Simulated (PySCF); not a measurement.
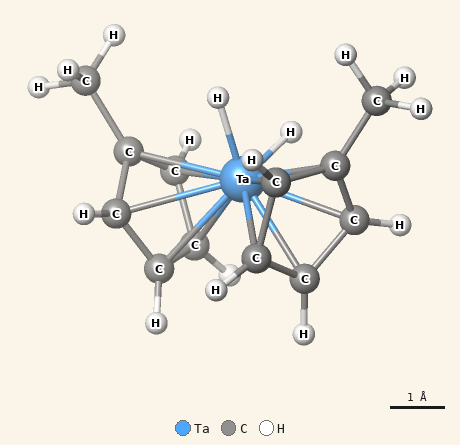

C12H16Ta (multiplicity 2), before the relaxation. Style: ball-and-stick. Shown at a tilt.

The start comes from GFN1-xTB. Its atoms were then displaced at random by about 0.03 Å.

The calculation used PBE0-D3(BJ)/def2-SVP geometry optimisation, gas phase (PySCF 2.14.0, density-fitted response routines).

```xyz
29

Ta    0.0449   -0.2849    0.0031
C     0.4054   -0.2007    2.2776
C     1.6942   -0.1565    2.9461
C    -0.2938    0.9444    1.9790
C    -1.6428    0.4425    1.4984
C    -1.6102   -0.9361    1.5316
C    -0.3065   -1.3614    2.0052
H     2.3994   -1.0080    2.7008
H     1.5939   -0.1303    4.1118
H     2.3009    0.7433    2.7348
H    -0.1651    1.9628    2.2086
H    -2.4734    1.0750    1.2903
H    -2.5074   -1.5752    1.2566
H    -0.0781   -2.3640    2.2318
C     0.2218    0.4987   -2.2462
C     1.2699    1.4649   -2.8433
C     0.2702   -0.8532   -2.2418
C    -1.0126   -1.3364   -1.7543
C    -1.7896   -0.2498   -1.4771
C    -1.1055    0.9576   -1.7503
H     1.1993    2.4206   -2.4518
H     1.0865    1.4574   -3.9618
H     2.2924    1.0387   -2.8138
H     1.0478   -1.4916   -2.6475
H    -1.2513   -2.4246   -1.7144
H    -2.8508   -0.2053   -1.1708
H    -1.4039    1.9045   -1.6631
H     1.2610    0.9334    0.0284
H     1.2840   -1.3080   -0.0374
```

Question: What does the optimiser find from here?

Answer: After 33 geometry steps the energy has fallen by 45.3 kcal/mol. The largest moves after the best rigid fit, 0.25 Å, are those of H9 and H23. Largest moves by element: H 0.25 Å, Ta 0.18 Å, C 0.18 Å. Among the contacts that change: Ta1–H29 1.607 → 1.775 Å, Ta1–C2 2.304 → 2.415 Å, C4–C5 1.517 → 1.417 Å, C20–H27 0.997 → 1.089 Å. Among the angles between lasting bonds that change: Ta1–C4–H11 132.2° → 120.4°, C2–C4–H11 134.2° → 125.4°, Ta1–C5–H12 127.9° → 119.5°.

History of the run:

| step | E − E(0), kcal/mol |
| --- | --- |
| 0 | 0.00 |
| 1 | -37.83 |
| 2 | -41.91 |
| 3 | -43.70 |
| 4 | -44.25 |
| 5 | -44.51 |
| 6 | -44.64 |
| 7 | -44.84 |
| 8 | -45.03 |
| 9 | -45.19 |
| 10 | -45.25 |
| 11 | -45.27 |
| 12 | -45.27 |
| 14 | -45.28 |
| 15 | -45.28 |
| 16 | -45.28 |
| 17 | -45.28 |
| 18 | -45.28 |
| 20 | -45.27 |
| 21 | -45.27 |
| 22 | -45.27 |
| 23 | -45.27 |
| 25 | -45.27 |
| 26 | -45.27 |
| 27 | -45.27 |
| 28 | -45.27 |
| 29 | -45.27 |
| 31 | -45.27 |
| 32 | -45.27 |
| 33 | -45.27 |

The structure at the end:

```xyz
29

Ta   -0.1295   -0.2243   -0.0059
C     0.4051   -0.1746    2.3484
C     1.8022   -0.1319    2.8719
C    -0.4319    0.9492    2.0768
C    -1.7019    0.4718    1.6687
C    -1.6660   -0.9488    1.6933
C    -0.3743   -1.3469    2.1163
H     2.3730   -1.0096    2.5399
H     1.8015   -0.1178    3.9749
H     2.3279    0.7646    2.5170
H    -0.1353    1.9924    2.1693
H    -2.5545    1.0860    1.3811
H    -2.4858   -1.6152    1.4271
H    -0.0260   -2.3703    2.2433
C     0.2308    0.5256   -2.3009
C     1.3165    1.4293   -2.7847
C     0.2623   -0.8949   -2.2940
C    -1.0097   -1.3836   -1.8854
C    -1.8366   -0.2554   -1.6267
C    -1.0700    0.9202   -1.8752
H     1.2539    2.4166   -2.3079
H     1.2354    1.5682   -3.8757
H     2.3073    1.0099   -2.5652
H     1.1210   -1.5048   -2.5665
H    -1.2960   -2.4306   -1.8006
H    -2.8788   -0.2843   -1.3115
H    -1.4189    1.9485   -1.7870
H     1.2202    0.9230   -0.0142
H     1.2386   -1.3546    0.0039
```

The end point in the same view:

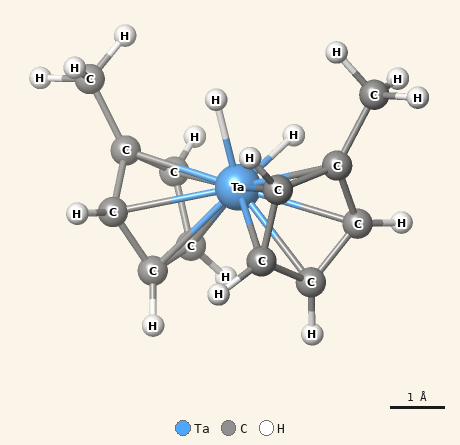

Timing: the PBE0-D3(BJ)/def2-SVP geometry optimisation behind this (29 atoms in its input) took 2 h on one thread of Arm Neoverse N1, with a peak memory of 2.2 GiB. The host was shared, so the time is rough.
